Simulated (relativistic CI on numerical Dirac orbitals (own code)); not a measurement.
# Run report: Cr³⁺, relativistic CI calculation

Cr³⁺. Computed at this level: Dirac-Coulomb-Breit CI, KLI orbitals optimised for each configuration, model QED (radiative potential, 1s self-energy scaled to tabulated hydrogen-like ionisation energies), valence Slater integrals scaled by 0.8, Kramers-Heisenberg scattering through one core-hole configuration in a parametric crystal field (relativistic CI on numerical Dirac orbitals, in-house).

**Input file**
```
atom Cr  Z=24  charge=3  electrons=21
nucleus A=52  rms_radius_fm=3.6452
hamiltonian dirac-coulomb  breit=on  qed=on  c_scale=1
orbitals kli  potential=per-configuration
slater_scale 0.8
correlation none
mixing on
configurations
  [Ar] 3d3
  [Ne] 3s2 3p5 3d4
end
rixs M2,3 T=80 core_hole_width=0.8
crystal_field D3d 10Dq=14200 Dsigma=-1200 Dtau=240
```

Hardware: 1 CPU thread, shared host.

The run was one of a batch that the task file lists, launched with:
```bash
python <driver script> task.json out
```

The program writes its results to a structured record and prints no log; tables and figures of this report are taken from that record.

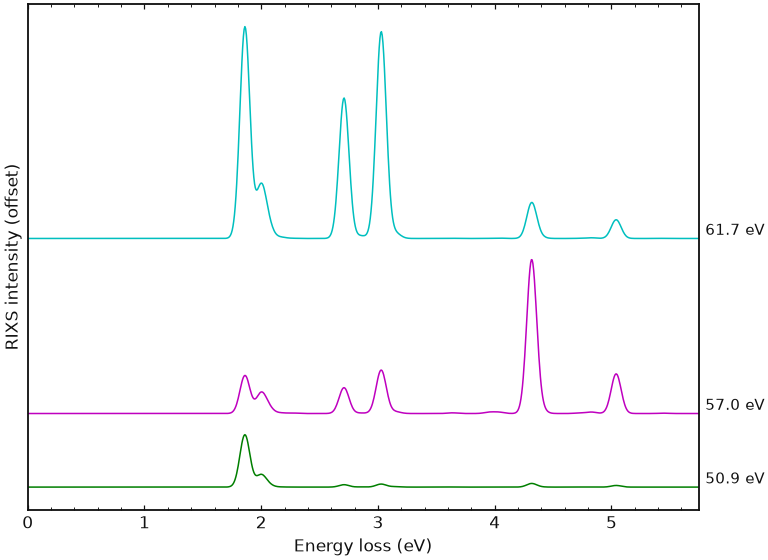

Figure 1. Resonant inelastic X-ray scattering at the M₂,₃ edge of Cr³⁺, [Ar] 3d³, in a field of D3d symmetry with 10Dq = 14,200, Dσ = −1,200, Dτ = 240 cm⁻¹, for three incident energies; the elastic line is left out and the lowest final levels are broadened by a Gaussian of 0.1 eV. Computed by the Kramers–Heisenberg formula on Dirac–Coulomb–Breit multiplets, Slater integrals scaled by 0.8, 80 K, core-hole width 0.8 eV, all polarisations summed. At 50.9 eV the curve peaks at 1.9 and 2.0 eV; among the strongest single levels are 1.85 eV (Γ₄, S = 1.5, 19 %), 1.86 eV (Γ₄, S = 1.5, 19 %) and 1.86 eV (Γ₅,₆, S = 1.5, 18 %). At 57.0 eV the curve peaks at 1.9, 2.0, 2.7, 3.0, 4.3 and 5.0 eV; among the strongest single levels are 4.32 eV (Γ₄, S = 1.5, 58 %), 4.32 eV (Γ₅,₆, S = 1.5, 54 %) and 4.32 eV (Γ₄, S = 1.5, 53 %). At 61.7 eV the curve peaks at 1.9, 2.0, 2.7, 3.0, 4.3 and 5.0 eV; among the strongest single levels are 2.71 eV (Γ₄, S = 1.5, 100 %), 2.71 eV (Γ₅,₆, S = 1.5, 97 %) and 1.86 eV (Γ₅,₆, S = 1.5, 77 %). Percentages refer to the strongest inelastic level of all.

**Summary**

- outcome: converged
- CPU time: 1.9 s

**Notes**

To bear in mind: free-ion energies: absolute edge positions are off by a few eV from solids; atomic spin-orbit and Slater integrals without covalency.
